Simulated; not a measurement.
## GaNH₆O: geometry relaxation (part 2 of 2)

GaNH₆O; RHF/def2-SVP. The input holds or restrains some coordinates. It belongs to a series of runs on one base structure; here: pulled along the bonds that form and break, towards end B.

Geometry of the input (Å):
```
Ga 0.0000  0.0000  0.0000
O  0.0000  0.0000  2.1400
H  -0.9095  -0.2814  2.4771
N  1.6714  0.0000  -0.9650
H  2.1380  -0.9179  -1.2168
H  2.1227  0.9179  -1.2432
H  -1.3596  0.0000  -0.7850
H  0.0838  1.7726  0.5897
H  0.0648  1.3714  1.5381
```

```
  distance Ga 0 - H 7 = 1.5740 Å
  distance H 8 - O 1 = 0.9705 Å
  distance Ga 0 - O 1 = 2.9853 Å
  distance H 8 - H 7 = 1.8706 Å
971 factors; integrals over basis functions are off by at most 9.6e-4 eV
mean field -55938.58354041 eV, -2055.7050285765 hartree, gradient 1.7e-5 eV, S^2 0.000000; 1 other end points of the search recorded, 0 dependent functions left out
the calculation of the forces begins
reference -55938.58354041 eV, -2055.7050285765 hartree; 26, 26 occupied and 64, 64 virtual orbitals, 971 factors
Total energy: -55938.58354041 eV, -2055.7050285765 hartree
Atom 0 at     0.067068     0.462663    -0.497395 Å, force     0.012994    -0.106409     0.098419 eV/Å
Atom 1 at    -0.079899     0.156462     2.468489 Å, force    -0.099514     1.140006    -0.629131 eV/Å
Atom 2 at    -0.929878    -0.008017     2.848715 Å, force    -0.018236    -0.065141     0.031861 eV/Å
Atom 3 at     1.698651     0.062629    -1.185893 Å, force    -0.022946     0.006694     0.014504 eV/Å
Atom 4 at     1.903007    -0.772987    -1.697763 Å, force    -0.006829     0.008193    -0.004705 eV/Å
Atom 5 at     2.535521     0.573586    -0.986349 Å, force     0.011348     0.003249     0.006522 eV/Å
Atom 6 at    -1.165394    -0.430609    -0.869797 Å, force    -0.015282    -0.017212    -0.008498 eV/Å
Atom 7 at    -0.073660     1.771387     0.365750 Å, force     0.026456     0.209517    -0.259745 eV/Å
Atom 8 at    -0.143816     1.047485     2.089142 Å, force     0.112009    -1.178897     0.750772 eV/Å
Dipole moment:    -0.137587     0.125858     0.035430 e Å
```

**Trajectory as extended XYZ (Å, eV, eV/Å), 9 frames, from step=1 to step=9**
```
9
Properties=species:S:1:pos:R:3:forces:R:3 step=1 energy=-55935.96442
Ga    0.0000    0.0000    0.0000    1.7418   1.1352   0.7541
O     0.0000    0.0000    2.1400   -2.8016  -0.7628  -1.4898
H    -0.9095   -0.2814    2.4771    2.7609   0.8801  -0.8041
N     1.6714    0.0000   -0.9650   -0.2531  -0.6174   0.3137
H     2.1380   -0.9179   -1.2168   -0.6214   2.6553   0.3116
H     2.1227    0.9179   -1.2432   -0.6745  -2.5608   0.5913
H    -1.3596    0.0000   -0.7850   -0.0656  -0.4935   0.4609
H     0.0838    1.7726    0.5897    0.0197  -0.0435   2.1621
H     0.0648    1.3714    1.5381   -0.1061  -0.1925  -2.2997
9
Properties=species:S:1:pos:R:3:forces:R:3 step=2 energy=-55935.91214
Ga    0.0124    0.0745   -0.1232    1.5895   2.4506   0.4201
O    -0.0069    0.0666    2.2555   -0.9864   2.2232  -2.7572
H    -0.8999   -0.2775    2.4773    1.4853   1.2253  -0.2147
N     1.6754   -0.0021   -0.9679   -0.0410  -0.8453   0.0724
H     2.1353   -0.8999   -1.2155   -0.3134   1.9627   0.0627
H     2.1206    0.8985   -1.2399   -0.3551  -1.9116   0.4779
H    -1.3663   -0.0045   -0.7862   -0.5794  -0.8828   0.2227
H     0.0838    1.7661    0.4521   -0.0563  -0.5348   0.7428
H     0.0571    1.2408    1.6826   -0.7433  -3.6873   0.9733
9
Properties=species:S:1:pos:R:3:forces:R:3 step=3 energy=-55937.05609
Ga    0.0286    0.1567   -0.2484    0.7296   2.8196   0.2975
O    -0.0062    0.1367    2.3421   -0.4399   2.4394  -2.4167
H    -0.8909   -0.2589    2.4787    1.2639   1.5346  -0.2773
N     1.6806   -0.0095   -0.9711    0.3655  -0.6529  -0.2102
H     2.1349   -0.8862   -1.2172    0.0257   1.1784  -0.1798
H     2.1196    0.8811   -1.2356   -0.0139  -1.4469   0.3499
H    -1.3769   -0.0183   -0.7858   -0.8119  -1.1307   0.0533
H     0.0832    1.7511    0.3463   -0.0964  -0.5475  -0.0887
H     0.0387    1.1099    1.8258   -1.0226  -4.1941   2.4720
9
Properties=species:S:1:pos:R:3:forces:R:3 step=4 energy=-55937.94621
Ga    0.0353    0.2816   -0.3974   -0.3608   1.5580   0.3051
O    -0.0024    0.1813    2.4473   -0.3091  -0.8733  -0.2093
H    -0.8770   -0.2199    2.4781    0.7439   0.9711  -0.0959
N     1.6953   -0.0205   -0.9814    0.0881  -0.1945  -0.1574
H     2.1424   -0.8765   -1.2302    0.3156   0.2687  -0.3845
H     2.1381    0.8523   -1.2312    0.5217  -0.7781   0.1179
H    -1.4097   -0.0662   -0.7890   -0.3309  -0.9389   0.0170
H     0.0837    1.7294    0.2781   -0.0999   0.1766  -0.0406
H     0.0059    1.0012    1.9606   -0.5685  -0.1895   0.4478
9
Properties=species:S:1:pos:R:3:forces:R:3 step=5 energy=-55938.27015
Ga    0.0263    0.4408   -0.5087   -0.8389  -0.2114   0.4167
O     0.0025    0.1404    2.4507   -0.1176   0.4665  -0.6124
H    -0.8899   -0.1827    2.5336    0.3192   0.4587  -0.0550
N     1.7015   -0.0221   -1.0206   -0.3281   0.6760  -0.1078
H     2.1125   -0.8933   -1.2781    0.1050   0.0972  -0.2718
H     2.2572    0.8044   -1.1963    0.3599  -0.8016   0.1094
H    -1.4385   -0.2211   -0.7793    0.8980   0.0623   0.0756
H     0.0553    1.7928    0.3194   -0.1114   0.2530  -0.3754
H    -0.0153    1.0034    2.0141   -0.2860  -1.0008   0.8205
9
Properties=species:S:1:pos:R:3:forces:R:3 step=6 energy=-55938.41713
Ga    0.0202    0.4666   -0.5082    0.0959  -0.3597   0.1410
O    -0.0108    0.1424    2.4581   -0.3187   0.8694  -0.7195
H    -0.9108   -0.1201    2.6295    0.3717   0.2705  -0.0675
N     1.6651   -0.0138   -1.1295    0.8175   2.0172   0.3499
H     2.0458   -0.8837   -1.4403    0.0059   0.0897  -0.0919
H     2.3705    0.7560   -1.0458   -0.9443  -1.8494  -0.2256
H    -1.3201   -0.3026   -0.7806    0.0786  -0.1060  -0.0288
H    -0.0007    1.8048    0.3244   -0.0009   0.2647  -0.2983
H    -0.0476    1.0129    2.0273   -0.1056  -1.1965   0.9408
9
Properties=species:S:1:pos:R:3:forces:R:3 step=7 energy=-55938.54733
Ga    0.0474    0.4448   -0.5006   -0.1148  -0.1576   0.2645
O    -0.0621    0.1477    2.4649   -0.2125   1.0401  -0.5975
H    -0.9572   -0.0399    2.7192    0.1862   0.0581  -0.0222
N     1.6881    0.0137   -1.1356    0.5367   0.7197   0.0494
H     1.9939   -0.8040   -1.6162   -0.1004  -0.1900  -0.1185
H     2.4518    0.6749   -1.0422   -0.3992  -0.4876   0.0004
H    -1.2573   -0.3805   -0.7987    0.1211  -0.0335  -0.0382
H    -0.0100    1.7648    0.3584   -0.0170   0.2603  -0.3129
H    -0.0829    1.0413    2.0858    0.0000  -1.2096   0.7749
9
Properties=species:S:1:pos:R:3:forces:R:3 step=8 energy=-55938.57091
Ga    0.0603    0.4608   -0.4868   -0.2200  -0.2648  -0.0537
O    -0.0904    0.1219    2.4739    0.1629   1.1234  -0.6930
H    -0.9662    0.0655    2.8270   -0.0059   0.0027  -0.0107
N     1.6886    0.0662   -1.1770    0.0603   0.1039   0.0737
H     1.9057   -0.7577   -1.7016   -0.0231  -0.0115   0.0073
H     2.5160    0.5833   -0.9573    0.0790  -0.0122  -0.0345
H    -1.1590   -0.4508   -0.8804    0.0207   0.0446   0.0325
H    -0.1137    1.7694    0.3659    0.0791   0.2089  -0.1954
H    -0.0297    1.0040    2.0714   -0.1529  -1.1951   0.8737
9
Properties=species:S:1:pos:R:3:forces:R:3 step=9 energy=-55938.58354
Ga    0.0671    0.4627   -0.4974    0.0130  -0.1064   0.0984
O    -0.0799    0.1565    2.4685   -0.0995   1.1400  -0.6291
H    -0.9299   -0.0080    2.8487   -0.0182  -0.0651   0.0319
N     1.6987    0.0626   -1.1859   -0.0229   0.0067   0.0145
H     1.9030   -0.7730   -1.6978   -0.0068   0.0082  -0.0047
H     2.5355    0.5736   -0.9863    0.0113   0.0032   0.0065
H    -1.1654   -0.4306   -0.8698   -0.0153  -0.0172  -0.0085
H    -0.0737    1.7714    0.3658    0.0265   0.2095  -0.2597
H    -0.1438    1.0475    2.0891    0.1120  -1.1789   0.7508
```

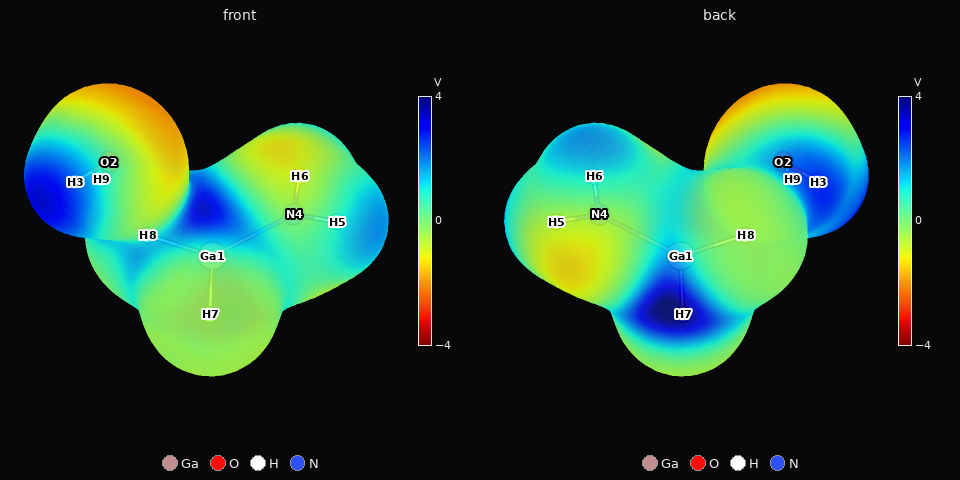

Fig. 1: The molecular electrostatic potential painted on the density surface at 0.004 e/bohr³, seen at a tilt and from behind; the colour scale runs from red (negative) to blue (positive).

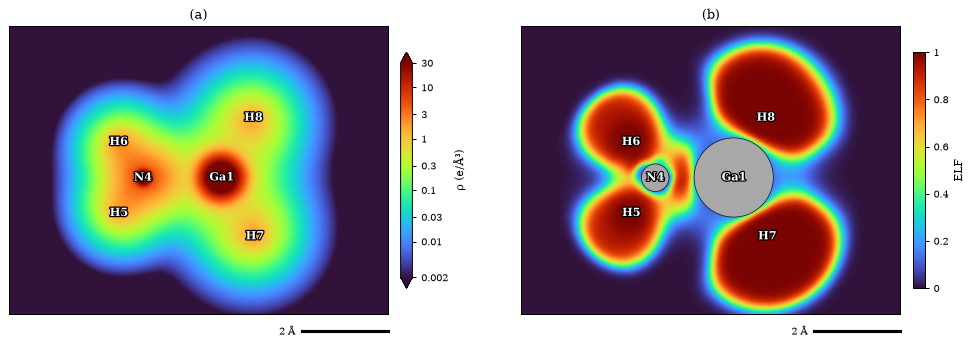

Fig. 2: (a) total electron density; (b) electron localisation function on the plane of atoms Ga1, N4 and H6. Grey discs, where drawn, cover atomic cores. Atoms in the plane: Ga, N and H. Ga–N (1.82 Å): ρ at the midpoint is about 0.9 e/Å³; the ELF peaks at about 0.90 in the valence shell of N, 0.6 Å from its nucleus, and is about 0.35 at the midpoint. N–H (1.00 Å): ρ at the midpoint is about 2.8 e/Å³, with its minimum of 2.3 e/Å³ about 0.8 Å from N; the ELF climbs to about 1 towards the hydrogen, as it does in any bond to H; a covalent bond by its length.

**Key numbers**

| quantity | value |
| --- | --- |
| outcome | converged under the restraints of the input |
| total energy | −55938.5835 eV |
| mean-field energy | −55938.5835 eV |
| largest force (length of the vector) at the end, held atoms and coordinates included | 1.402 eV/Å |
| wall time | 8.3 s (CPU time 15 s) |
| peak memory | 0.17 GiB |

Hardware used: 2 threads of Arm Neoverse V2. The host was shared with other jobs. The program was a development build.
